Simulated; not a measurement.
## Si$_{2}$NH$_{7}$O$_{2}$: one change and its effect

System: Si$_{2}$NH$_{7}$O$_{2}$, SMILES N[SiH](O)[SiH2]O.
Method of run 1: RKS PBE0-D4/def2-TZVPP.

The geometry comes from this level: PBE0-D4/def2-TZVP. Text and figures count atoms from 1; the logs count them from 0 in places.

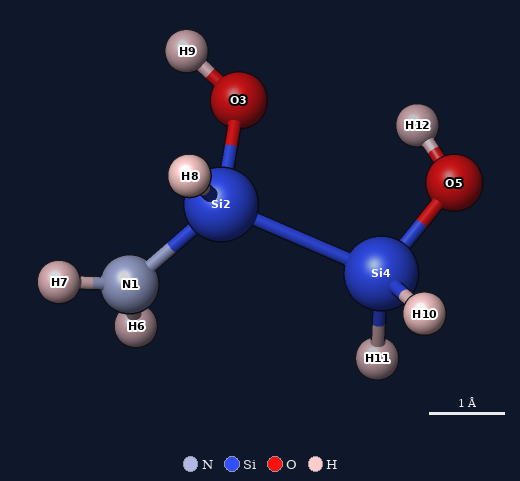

The structure as given in the input (ball-and-stick view, seen on its broad side; atoms are numbered from 1 in the order of the input).

**Input, run 1**
```yaml
crystal:
  periodic: [false, false, false]
  atoms:
    - {symbol: N, position_ang: [-0.358048, -1.318013, 1.498090]}
    - {symbol: Si, position_ang: [0.568475, -0.391414, 0.404483]}
    - {symbol: O, position_ang: [0.984458, 1.151828, 0.878693]}
    - {symbol: Si, position_ang: [-0.658096, 0.181968, -1.510447]}
    - {symbol: O, position_ang: [-0.290134, 1.756012, -1.860749]}
    - {symbol: H, position_ang: [-1.325564, -1.126615, 1.695983]}
    - {symbol: H, position_ang: [0.051874, -1.949870, 2.164447]}
    - {symbol: H, position_ang: [1.816691, -1.183998, 0.220320]}
    - {symbol: H, position_ang: [1.581066, 1.259471, 1.621588]}
    - {symbol: H, position_ang: [-0.339019, -0.662843, -2.692129]}
    - {symbol: H, position_ang: [-2.119381, 0.023346, -1.244062]}
    - {symbol: H, position_ang: [0.164676, 2.204928, -1.142218]}
basis:
  gaussian: {orbitals: def2-TZVPP}
hamiltonian: {xc: pbe0, dispersion: d4}
output: {orbitals: {seedname: orbitals}}
```

Launched with:
```bash
dft run in.yaml --threads 4 --pin off --events-out ev --progress --plain --max-ram 10444MiB
```

Hardware: 4 threads of Arm Neoverse V2, 23 GiB of memory available, shared host.

**Output (run 1)**
```
Functional definition: PBE0
  parameter a = 0.25
  parameter kappa = 0.804
  parameter beta = 0.06672455060314922
  exchange = (1 - a)*pbe_x(kappa = kappa, mu = beta*pi^2/3) + a*exact_x
  correlation = pbe_c(beta = beta)
1452 factors; their error is unknown
mean field evaluation 1: about -21434.0403 eV, gradient 8.9e1 eV
mean field evaluation 2: about -21414.1582 eV, gradient 1.3e2 eV
mean field evaluation 4: about -21446.8754 eV, gradient 6.8e0 eV
mean field evaluation 8: about -21446.9571 eV, gradient 4.4e-2 eV
mean field evaluation 16: about -21447.0035 eV, gradient 4.4e-5 eV
mean field -21447.00349233 eV, -788.1628410421 hartree, gradient 4.4e-5 eV, S^2 0.000000; 0 other end points of the search recorded, 0 dependent functions left out
reference -21447.00352685 eV, -788.1628423108 hartree; 29, 29 occupied and 246, 246 virtual orbitals, 1452 factors
Total energy: -21447.22958194 eV, -788.1711496820 hartree
```

Run 2 used a changed input.

**The two runs side by side**

| quantity | run 1 | run 2 |
| --- | --- | --- |
| outcome | converged | converged |
| total energy (hartree) | −788.171150 | −787.692455 |
| HOMO (eV) | −7.48 | −7.28 |
| LUMO (eV) | −0.14 | 0.39 |
| basis functions | 275 | 113 |
| wall time (shared host) | 3.2 s | 1 s |

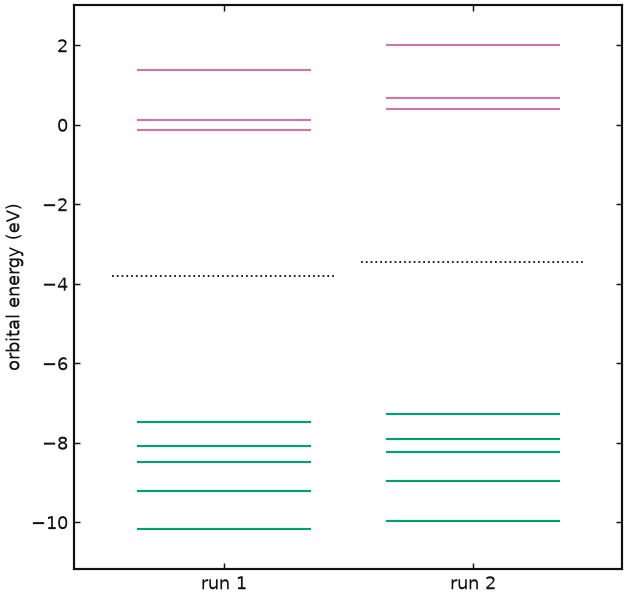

The five highest filled and three lowest empty orbital energies of the two runs; the dotted lines part filled from empty levels. The HOMO–LUMO gap is 7.34 eV in run 1 and 7.68 eV in run 2.

What was changed in the input?

The change (lines with − go, lines with + come):
```diff
-  gaussian: {orbitals: def2-TZVPP}
+  gaussian: {orbitals: def2-SVP}
```

The total energy of run 2 is 300.4 kcal/mol higher, which measures the change of settings and not a stability. The HOMO goes from −7.48 to −7.28 eV. The LUMO goes from −0.14 to 0.39 eV. The basis functions go from 275 to 113.

**Output (run 2)**
```
Functional definition: PBE0
  parameter a = 0.25
  parameter kappa = 0.804
  parameter beta = 0.06672455060314922
  exchange = (1 - a)*pbe_x(kappa = kappa, mu = beta*pi^2/3) + a*exact_x
  correlation = pbe_c(beta = beta)
1256 factors; their error is unknown
mean field evaluation 1: about -21423.3283 eV, gradient 7.7e1 eV
mean field evaluation 2: about -21409.9002 eV, gradient 1.1e2 eV
mean field evaluation 4: about -21433.8288 eV, gradient 4.9e0 eV
mean field evaluation 8: about -21433.8734 eV, gradient 4.7e-2 eV
mean field evaluation 16: about -21433.9776 eV, gradient 1.8e-5 eV
mean field -21433.97756272 eV, -787.6841469580 hartree, gradient 1.8e-5 eV, S^2 0.000000; 0 other end points of the search recorded, 0 dependent functions left out
reference -21433.97759264 eV, -787.6841480578 hartree; 29, 29 occupied and 84, 84 virtual orbitals, 1256 factors
Total energy: -21434.20364773 eV, -787.6924554290 hartree
```
